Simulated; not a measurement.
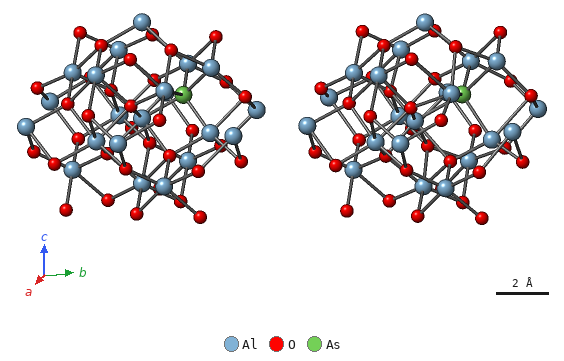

Two geometries of a defect cell of composition Al48O70As (cell charge −1), drawn at one scale. One is the start of a relaxation, the other its converged end. A ball-and-stick model of the atoms within 5.0 Å of the atom that moves most (axes of the cell of the calculation (origin shifted)), seen slightly off an axis.

Theory: DFT, PBEsol, PAW, plane waves. (plane-wave cutoff 420 eV; k-point mesh 1 × 1 × 1; mesh shifted by (0.25, 0.25, 0.25); no spin polarisation; atoms relaxed in a fixed cell; force threshold 0.03 eV/Å; at most 80 steps)

> Which one is relaxed?

The right one is the relaxed one. Over 6 geometry steps the energy falls by 7.507 eV per cell of the calculation. Largest force component: 9.2 eV/Å at the start, 0.029 eV/Å at the end. The atom that moves furthest is an Al atom (0.37 Å roughly along [−1 −3 −1]). Largest moves by element: Al 0.37 Å, O 0.23 Å, As 0.13 Å. The cell stays as it was. Some distances before and after: Al–O 1.985 → 2.312 Å, Al–O 1.954 → 2.255 Å, Al–As 1.877 → 2.175 Å, Al–O 1.928 → 2.209 Å. Among the angles between lasting bonds that change: O–Al–O 90.1° → 102.4°, O–Al–O 165.2° → 154.5°, O–Al–As 165.1° → 154.7°.

Limits of the set-up: the cell is charged, on a uniform background, and energies carry no finite-size correction.

Cost: the PBEsol relaxation behind this (119 atoms in its input) needed 8.6 s of wall time on one NVIDIA GB200 GPU, with 8 threads of Arm Neoverse V2. Command: `dft run in.yaml --threads 8 --pin off --max-ram 118750MiB --runs-dir r --events-out ev --progress --plain --backend cuda --devices 0, --max-vram 170GiB`. The host was shared, so the time is rough. The program was a development build.
